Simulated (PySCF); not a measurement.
## Run report: H7O3 (charge +1), geometry relaxation

System: H7O3, charge +1, SMILES [OH3+].O.O.
Method: PBE0-D3(BJ)/def2-TZVPD geometry optimisation, gas phase (PySCF 2.14.0).

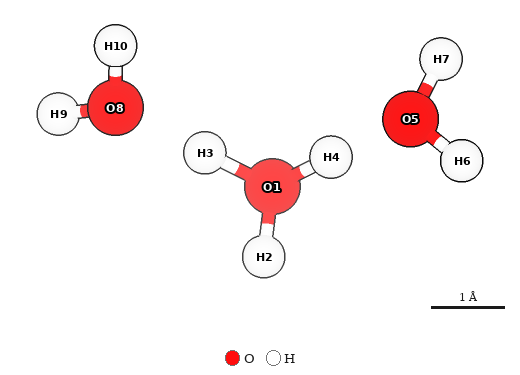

Fig. 1: The structure as given in the input (ball-and-stick view, seen at a tilt; atoms are numbered from 1 in the order of the input). Bond lengths as drawn: H–O 0.94 to 1.08 Å.

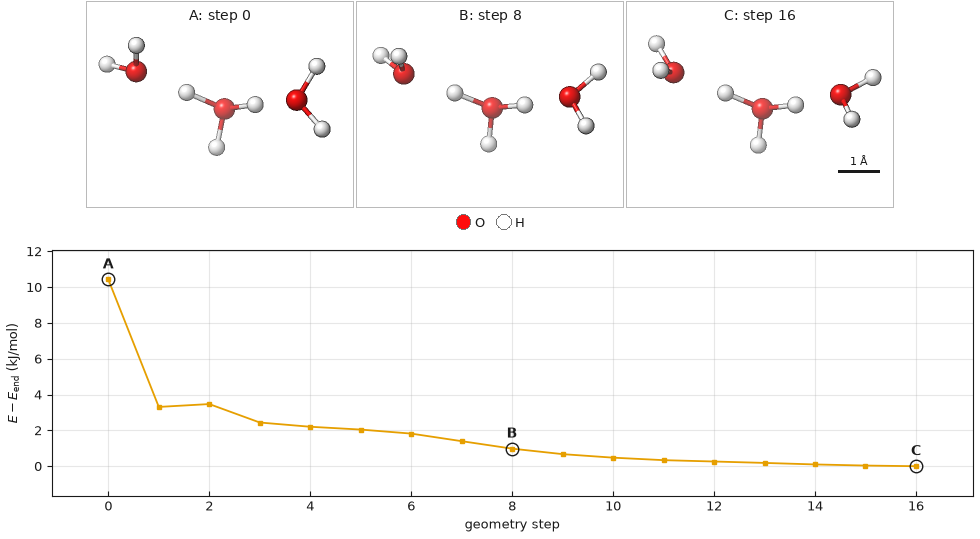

Fig. 2: Frames of the relaxation (ball-and-stick view, seen at a tilt) above the curves, on which the letters mark them (steps are counted from 0).

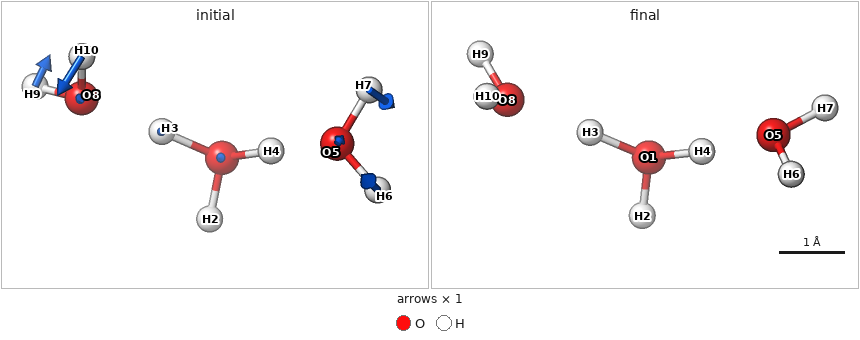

Fig. 3: Before (left) and after (right) the relaxation, at one scale (ball-and-stick view, seen at a tilt). The blue arrows give the displacements, at true length. After 16 geometry steps the energy has fallen by 10.4 kJ/mol. Largest force component: 1.3 eV/Å at the start, 0.011 eV/Å at the end. The largest move after the best rigid fit is that of H10, 0.73 Å. By element the largest moves are H 0.73 Å, O 0.19 Å. Distances before and after: O1–H3 1.082 → 1.049 Å, O8–H10 0.942 → 0.963 Å, O1–H2 0.984 → 0.966 Å, O1–H4 1.053 → 1.047 Å. Among the angles that change: H2–O1–H3 105.3° → 111.7°, H3–O1–H4 109.9° → 115.9°. (Atoms are counted from 1 in the order of the input.)

The input and output of the run follow.

Input file:
```
{"job": {"xc": "PBE0", "basis": "def2-TZVPD", "d3": "d3bj", "grid": 2, "kind": "geom", "shake": 0.01}, "charge": 1, "multiplicity": 1, "parts": [{"atoms": "0-3", "charge": 1, "multiplicity": 1}, {"atoms": "4-6", "charge": 0, "multiplicity": 1}, {"atoms": "7-9", "charge": 0, "multiplicity": 1}]}
O      0.244157     0.096414    -0.292682
H     -0.565356    -0.081193     0.238099
H      0.092177     1.076374    -0.725533
H      1.114058     0.098448     0.300815
O      2.278897     0.111459     1.141425
H      2.289648    -0.334699     1.996902
H      3.143708    -0.035744     0.730717
O     -0.091500     2.433829    -1.238571
H     -0.699764     2.545678    -1.966663
H      0.630243     3.030483    -1.340516
```

The first line tells a small driver script what to run in PySCF; the rest is the geometry in Å.

Launch command:
```bash
OMP_NUM_THREADS=1 python <driver script> task.json out
```

Log:
```
step   0  E = -229.51142225  max force = 0.024565
step   1  E = -229.51413343  max force = 0.008874
step   2  E = -229.51407229  max force = 0.004288
step   3  E = -229.51446455  max force = 0.001414
step   4  E = -229.51455505  max force = 0.002769
step   5  E = -229.51461484  max force = 0.001869
step   6  E = -229.51470055  max force = 0.001786
step   7  E = -229.51486181  max force = 0.002057
step   8  E = -229.51502087  max force = 0.002253
step   9  E = -229.51513750  max force = 0.002365
step  10  E = -229.51521256  max force = 0.001695
step  11  E = -229.51526559  max force = 0.000646
step  12  E = -229.51529446  max force = 0.000723
step  13  E = -229.51532426  max force = 0.001017
step  14  E = -229.51535672  max force = 0.001102
step  15  E = -229.51538051  max force = 0.000598
step  16  E = -229.51539434  max force = 0.000206
optimisation converged
```

Trajectory as extended XYZ (Å, eV, eV/Å), 17 frames, from step=0 to step=16:
```
10
Properties=species:S:1:pos:R:3:forces:R:3 step=0 energy=-6245.32391
O     0.2442    0.0964   -0.2927   -0.8727   1.1461  -0.1294
H    -0.5654   -0.0812    0.2381    0.7691  -0.0846  -0.2647
H     0.0922    1.0764   -0.7255    0.3359  -0.5720   0.2229
H     1.1141    0.0984    0.3008   -0.2285  -0.1963   0.1934
O     2.2789    0.1115    1.1414    0.2331   0.0076  -0.1746
H     2.2896   -0.3347    1.9969   -0.0015   0.0202  -0.0437
H     3.1437   -0.0357    0.7307   -0.1884  -0.0015   0.1360
O    -0.0915    2.4338   -1.2386   -0.7061  -1.2632   0.6445
H    -0.6998    2.5457   -1.9667   -0.1894   0.1723  -0.3788
H     0.6302    3.0305   -1.3405    0.8485   0.7714  -0.2055
10
Properties=species:S:1:pos:R:3:forces:R:3 step=1 energy=-6245.39768
O     0.2397    0.1756   -0.2559    0.2977  -0.4563   0.3900
H    -0.5496   -0.1016    0.2252   -0.1476   0.0032  -0.0312
H     0.1188    1.1068   -0.6713   -0.1710   0.4217  -0.2138
H     1.0876    0.1060    0.3652    0.0669   0.0031  -0.1748
O     2.3190    0.0840    1.1023   -0.1148   0.0089   0.0763
H     2.3323   -0.1990    2.0241    0.0201   0.0306  -0.0053
H     3.1250   -0.2478    0.6925    0.0208  -0.0458  -0.0468
O    -0.1285    2.4192   -1.2571    0.0944   0.1249  -0.0466
H    -0.6726    2.5363   -2.0444   -0.0053  -0.0567   0.0146
H     0.5676    3.0860   -1.3010   -0.0611  -0.0336   0.0376
10
Properties=species:S:1:pos:R:3:forces:R:3 step=2 energy=-6245.39602
O     0.2495    0.1701   -0.2502   -0.1144   0.0220  -0.1464
H    -0.5277   -0.1257    0.2438    0.0612  -0.0062  -0.0070
H     0.0848    1.1032   -0.6814    0.1198   0.1189   0.0299
H     1.1278    0.1159    0.3265   -0.1524  -0.0344   0.2071
O     2.2988    0.0820    1.1134    0.2205  -0.0196  -0.1345
H     2.3387   -0.1910    2.0368   -0.0743   0.0142   0.0151
H     3.0931   -0.2577    0.6837    0.0105  -0.0004   0.0447
O    -0.1161    2.4309   -1.2543   -0.1006  -0.0975  -0.0503
H    -0.6643    2.5208   -2.0423    0.0206   0.0212   0.0090
H     0.5643    3.1112   -1.3025    0.0091  -0.0183   0.0323
10
Properties=species:S:1:pos:R:3:forces:R:3 step=3 energy=-6245.40669
O     0.2468    0.1745   -0.2495   -0.0347  -0.0064  -0.0028
H    -0.5387   -0.1161    0.2338    0.0163   0.0045  -0.0288
H     0.0994    1.1159   -0.6754    0.0245   0.0727  -0.0083
H     1.1113    0.1089    0.3459   -0.0449  -0.0069   0.0389
O     2.3107    0.0815    1.1043    0.0640  -0.0055  -0.0054
H     2.3333   -0.1851    2.0308   -0.0143   0.0217  -0.0159
H     3.1085   -0.2643    0.6880    0.0135  -0.0263   0.0099
O    -0.1224    2.4246   -1.2568   -0.0184  -0.0338  -0.0029
H    -0.6649    2.5218   -2.0473    0.0010  -0.0095  -0.0118
H     0.5610    3.1028   -1.2961   -0.0070  -0.0106   0.0270
10
Properties=species:S:1:pos:R:3:forces:R:3 step=4 energy=-6245.40916
O     0.2414    0.1897   -0.2542    0.1134  -0.1185   0.1424
H    -0.5495   -0.1038    0.2179    0.0216  -0.0018  -0.0135
H     0.1017    1.1385   -0.6768   -0.0086   0.0535  -0.0345
H     1.1011    0.1122    0.3459   -0.0792   0.0020  -0.0426
O     2.3237    0.0790    1.1009   -0.0373   0.0087  -0.0356
H     2.3376   -0.1706    2.0319    0.0132   0.0129  -0.0053
H     3.1180   -0.2850    0.6936   -0.0016  -0.0300   0.0137
O    -0.1272    2.4130   -1.2547   -0.0181   0.0945  -0.0366
H    -0.6595    2.5087   -2.0524    0.0002  -0.0243  -0.0130
H     0.5517    3.0962   -1.2801   -0.0036   0.0030   0.0250
10
Properties=species:S:1:pos:R:3:forces:R:3 step=5 energy=-6245.41078
O     0.2477    0.1896   -0.2459    0.0017   0.0961  -0.0122
H    -0.5505   -0.1055    0.2117   -0.0018   0.0010  -0.0062
H     0.1131    1.1444   -0.6734   -0.0405  -0.0863   0.0210
H     1.0986    0.1068    0.3607    0.0272   0.0062  -0.0743
O     2.3306    0.0748    1.0893   -0.0170   0.0013   0.0450
H     2.3370   -0.1481    2.0268    0.0312   0.0165   0.0175
H     3.1204   -0.3155    0.6976   -0.0204  -0.0282  -0.0135
O    -0.1374    2.4194   -1.2577    0.0099  -0.0310   0.0540
H    -0.6530    2.5039   -2.0676    0.0270  -0.0039  -0.0164
H     0.5361    3.1078   -1.2644   -0.0171   0.0283  -0.0150
10
Properties=species:S:1:pos:R:3:forces:R:3 step=6 energy=-6245.41311
O     0.2473    0.1917   -0.2485    0.0080   0.0918  -0.0295
H    -0.5481   -0.1092    0.2095   -0.0087  -0.0114   0.0102
H     0.1060    1.1464   -0.6742   -0.0011  -0.0634   0.0238
H     1.0996    0.1098    0.3534    0.0219   0.0042  -0.0347
O     2.3347    0.0722    1.0897   -0.0294   0.0000   0.0118
H     2.3454   -0.1337    2.0311    0.0211   0.0164   0.0099
H     3.1162   -0.3358    0.6995   -0.0139  -0.0245  -0.0065
O    -0.1409    2.4216   -1.2563   -0.0105  -0.0367   0.0388
H    -0.6437    2.4977   -2.0750    0.0215   0.0028  -0.0184
H     0.5249    3.1177   -1.2553   -0.0089   0.0208  -0.0055
10
Properties=species:S:1:pos:R:3:forces:R:3 step=7 energy=-6245.41750
O     0.2580    0.2072   -0.2530   -0.0815   0.0135  -0.0878
H    -0.5309   -0.1143    0.2020    0.0111  -0.0112   0.0173
H     0.1022    1.1626   -0.6708    0.0077  -0.0282  -0.0108
H     1.1133    0.1216    0.3356    0.0290  -0.0144   0.1058
O     2.3383    0.0612    1.0836    0.0758  -0.0311  -0.0070
H     2.3692   -0.0793    2.0368   -0.0272   0.0260  -0.0053
H     3.0895   -0.4098    0.7050   -0.0015  -0.0067  -0.0029
O    -0.1601    2.4205   -1.2528   -0.0028   0.0623  -0.0083
H    -0.6085    2.4782   -2.1039   -0.0007  -0.0156  -0.0207
H     0.4798    3.1401   -1.2152   -0.0098   0.0054   0.0198
10
Properties=species:S:1:pos:R:3:forces:R:3 step=8 energy=-6245.42183
O     0.2620    0.2187   -0.2576   -0.0831   0.0284  -0.1158
H    -0.5226   -0.1242    0.1882   -0.0058  -0.0140   0.0311
H     0.0911    1.1734   -0.6766    0.0666   0.0087   0.0522
H     1.1146    0.1337    0.3280    0.0831  -0.0244   0.1096
O     2.3614    0.0410    1.0700   -0.0089  -0.0124  -0.0227
H     2.4057   -0.0007    2.0320   -0.0147   0.0190  -0.0192
H     3.0698   -0.5167    0.7288   -0.0009  -0.0021  -0.0006
O    -0.1858    2.4311   -1.2493   -0.0388  -0.0157  -0.0495
H    -0.5543    2.4537   -2.1400    0.0026   0.0225  -0.0117
H     0.4096    3.1842   -1.1642   -0.0001  -0.0099   0.0265
10
Properties=species:S:1:pos:R:3:forces:R:3 step=9 energy=-6245.42500
O     0.2712    0.2317   -0.2591   -0.0545   0.0945  -0.1155
H    -0.5100   -0.1311    0.1763   -0.0220  -0.0094   0.0370
H     0.0913    1.1935   -0.6633    0.0354  -0.0475   0.0033
H     1.1248    0.1337    0.3206    0.0878  -0.0037   0.1216
O     2.3804    0.0172    1.0564   -0.0436  -0.0167  -0.0648
H     2.4530    0.0854    2.0147   -0.0112   0.0057  -0.0095
H     3.0343   -0.6279    0.7642    0.0077   0.0081   0.0111
O    -0.2196    2.4363   -1.2588    0.0154  -0.0455   0.0164
H    -0.4878    2.4424   -2.1850    0.0043   0.0184  -0.0069
H     0.3220    3.2195   -1.1086   -0.0193  -0.0038   0.0073
10
Properties=species:S:1:pos:R:3:forces:R:3 step=10 energy=-6245.42705
O     0.2838    0.2469   -0.2564   -0.0872   0.0337  -0.0521
H    -0.4954   -0.1285    0.1730   -0.0092   0.0124   0.0099
H     0.0939    1.2047   -0.6634    0.0256  -0.0328   0.0169
H     1.1380    0.1496    0.3277    0.0849  -0.0506   0.0354
O     2.3858   -0.0081    1.0347    0.0000   0.0185   0.0373
H     2.4834    0.1528    1.9795   -0.0012   0.0059  -0.0060
H     2.9990   -0.7131    0.7987   -0.0059   0.0003  -0.0241
O    -0.2395    2.4323   -1.2623    0.0154   0.0019  -0.0403
H    -0.4213    2.4325   -2.2096   -0.0067   0.0133   0.0033
H     0.2426    3.2428   -1.0627   -0.0158  -0.0026   0.0198
10
Properties=species:S:1:pos:R:3:forces:R:3 step=11 energy=-6245.42849
O     0.2833    0.2414   -0.2541   -0.0269  -0.0238  -0.0013
H    -0.5000   -0.1211    0.1794   -0.0041   0.0300  -0.0124
H     0.1055    1.1961   -0.6662   -0.0154  -0.0222   0.0191
H     1.1410    0.1350    0.3324    0.0224   0.0129   0.0022
O     2.3809   -0.0035    1.0352    0.0178  -0.0091   0.0032
H     2.4811    0.1527    1.9804   -0.0070   0.0032   0.0044
H     2.9949   -0.7053    0.7911    0.0016   0.0042  -0.0070
O    -0.2365    2.4298   -1.2664    0.0332  -0.0058  -0.0283
H    -0.4167    2.4404   -2.2139   -0.0035   0.0064   0.0077
H     0.2394    3.2412   -1.0561   -0.0180   0.0041   0.0123
10
Properties=species:S:1:pos:R:3:forces:R:3 step=12 energy=-6245.42928
O     0.2798    0.2364   -0.2501    0.0143  -0.0161   0.0362
H    -0.5050   -0.1149    0.1896   -0.0069   0.0132  -0.0047
H     0.1048    1.1880   -0.6636   -0.0072  -0.0158  -0.0139
H     1.1421    0.1311    0.3366   -0.0220   0.0157  -0.0294
O     2.3797   -0.0028    1.0332    0.0036   0.0018  -0.0038
H     2.4775    0.1524    1.9789    0.0015  -0.0052   0.0027
H     2.9962   -0.7015    0.7863    0.0023   0.0027   0.0014
O    -0.2306    2.4257   -1.2745    0.0372   0.0042   0.0055
H    -0.4068    2.4501   -2.2222    0.0007  -0.0056   0.0044
H     0.2331    3.2395   -1.0472   -0.0234   0.0052   0.0018
10
Properties=species:S:1:pos:R:3:forces:R:3 step=13 energy=-6245.43009
O     0.2754    0.2326   -0.2453    0.0484  -0.0267   0.0466
H    -0.5120   -0.1053    0.2000   -0.0045   0.0009   0.0045
H     0.1069    1.1792   -0.6657   -0.0047   0.0130  -0.0124
H     1.1426    0.1262    0.3387   -0.0523   0.0201  -0.0422
O     2.3811   -0.0056    1.0273   -0.0108   0.0065  -0.0128
H     2.4840    0.1659    1.9696    0.0067  -0.0115   0.0021
H     2.9894   -0.7143    0.7890    0.0037   0.0029   0.0069
O    -0.2254    2.4212   -1.2821    0.0305  -0.0066   0.0082
H    -0.3750    2.4556   -2.2338    0.0012  -0.0046  -0.0005
H     0.2015    3.2465   -1.0270   -0.0180   0.0060  -0.0005
10
Properties=species:S:1:pos:R:3:forces:R:3 step=14 energy=-6245.43097
O     0.2679    0.2293   -0.2375    0.0436  -0.0173   0.0331
H    -0.5215   -0.0928    0.2157    0.0024  -0.0156   0.0165
H     0.1064    1.1720   -0.6652    0.0065   0.0283  -0.0166
H     1.1398    0.1224    0.3399   -0.0567   0.0130  -0.0312
O     2.3832   -0.0089    1.0182   -0.0145   0.0061  -0.0092
H     2.4950    0.1823    1.9558    0.0071  -0.0109   0.0025
H     2.9798   -0.7316    0.7927    0.0037   0.0023   0.0023
O    -0.2145    2.4135   -1.2927    0.0153  -0.0062   0.0081
H    -0.3251    2.4603   -2.2490    0.0026  -0.0063  -0.0047
H     0.1523    3.2551   -1.0010   -0.0101   0.0067  -0.0009
10
Properties=species:S:1:pos:R:3:forces:R:3 step=15 energy=-6245.43162
O     0.2599    0.2283   -0.2300    0.0183  -0.0006   0.0080
H    -0.5295   -0.0833    0.2306    0.0079  -0.0176   0.0165
H     0.1050    1.1693   -0.6639    0.0061   0.0239  -0.0105
H     1.1336    0.1215    0.3407   -0.0308   0.0013  -0.0068
O     2.3847   -0.0107    1.0116   -0.0110   0.0000  -0.0012
H     2.5050    0.1900    1.9461    0.0047  -0.0073   0.0002
H     2.9727   -0.7423    0.7921    0.0020   0.0041  -0.0031
O    -0.2023    2.4071   -1.3011    0.0018  -0.0039   0.0032
H    -0.2803    2.4616   -2.2600    0.0047  -0.0048  -0.0050
H     0.1087    3.2612   -0.9831   -0.0037   0.0050  -0.0014
10
Properties=species:S:1:pos:R:3:forces:R:3 step=16 energy=-6245.43199
O     0.2537    0.2295   -0.2239   -0.0096   0.0106  -0.0069
H    -0.5339   -0.0786    0.2422    0.0061  -0.0094   0.0068
H     0.1025    1.1708   -0.6610    0.0018   0.0091  -0.0030
H     1.1272    0.1227    0.3426    0.0033  -0.0057   0.0100
O     2.3845   -0.0112    1.0088   -0.0038  -0.0054   0.0068
H     2.5108    0.1877    1.9429    0.0019  -0.0030  -0.0005
H     2.9699   -0.7440    0.7863    0.0016   0.0045  -0.0071
O    -0.1927    2.4032   -1.3063   -0.0072   0.0010  -0.0022
H    -0.2507    2.4595   -2.2665    0.0060  -0.0036  -0.0025
H     0.0814    3.2652   -0.9760   -0.0001   0.0019  -0.0013
```

Key numbers:

| quantity | value |
| --- | --- |
| outcome | converged |
| total energy | −229.515394 hartree |
| point group | C1 |
| hardware | 1 CPU thread, shared host |
| wall time | 3.7 min |
| peak memory | 0.65 GiB |

Hardware: one thread of Arm Neoverse N1. The machine was shared with other jobs.
